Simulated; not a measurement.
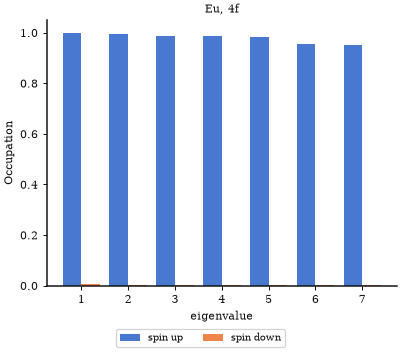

Eigenvalues of the local occupation matrix of the f shell (Löwdin-orthogonalised atomic projectors).

This input was run:

```
crystal:
  lattice:
    - [7.6250773709, 4.402340466, 0.0]
    - [7.6250773651, -4.4023404761, 0.0]
    - [5.083384912, -3.4e-09, -7.2650102253]
  atoms:
    - { symbol: La, position: [0.4978787068, 0.4967021544, 0.5029067384] }
    - { symbol: La, position: [0.6705922376, 0.6654951234, -0.0005861775] }
    - { symbol: Eu, position: [0.8330061939, 0.8354854327, 0.4968388706], spin: 6.0 }
    - { symbol: La, position: [-0.0012562492, 0.0043269244, 0.0008327597] }
    - { symbol: La, position: [0.1697571307, 0.1668975561, 0.5007123254] }
    - { symbol: La, position: [0.3323884588, 0.3336791035, 0.0027080542] }
    - { symbol: Hg, position: [0.4184448889, 0.7451451346, 0.7529599851] }
    - { symbol: Hg, position: [0.587005467, 0.9127723715, 0.2492960942] }
    - { symbol: Hg, position: [0.7513238605, 0.0787238133, 0.7546629465] }
    - { symbol: Hg, position: [0.9164333963, 0.2524365535, 0.2492637442] }
    - { symbol: Hg, position: [0.0862107858, 0.4175550913, 0.7505485056] }
    - { symbol: Hg, position: [0.2455311965, 0.5858868331, 0.2485367536] }
    - { symbol: Hg, position: [0.4168831315, 0.0831386159, 0.7525952125] }
    - { symbol: Hg, position: [0.5841929713, 0.2493964177, 0.2512333062] }
    - { symbol: Hg, position: [0.7447693609, 0.4183497135, 0.7504421455] }
    - { symbol: Hg, position: [0.917166973, 0.5819426752, 0.2498588973] }
    - { symbol: Hg, position: [0.0838934801, 0.7486551528, 0.7525368428] }
    - { symbol: Hg, position: [0.2549587047, 0.9107381767, 0.2534956024] }
basis:
  ecutwfc: 420
kpoints:
  mp_grid: { grid: [1, 1, 1], shift: [0.0, 0.0, 0.0] }
hamiltonian:
  xc: pbe
scf:
  occupations: { method: gaussian, width: 0.05 }
output:
  forces: true
  stress: true
  eigenvalues: true
  populations: true
  hubbard: { sites: [{ species: Eu, l: f }] }
magnetization:
  spin_polarized: true
```

Run as:
```bash
dft run input.yaml --threads 8 --pin off --max-ram 14336MiB --backend cpu --events-out ev --progress --plain --runs-dir out
```

### What configuration do these occupations show?

Counting eigenvalues over 0.6 as filled, Eu has 7 filled f states (f⁷), 7 up and 0 down; the eigenvalues sum to 6.9.

The run may have settled in a state above the lowest, so this need not be the ground state. The atoms aren't at rest in this cell (largest force 0.3 eV/Å), so the relaxed material can differ. The k mesh is coarse for this system. Spin-orbit coupling is left out, which matters for Hg and Eu. Open shells can settle in several states, and this one need not be the lowest.

Timing: the PBE single point behind this (18 atoms in its input) took 44 s on 8 threads of Arm Neoverse V1, with a peak memory of 1.1 GiB. The host was shared, and the program was a development build.
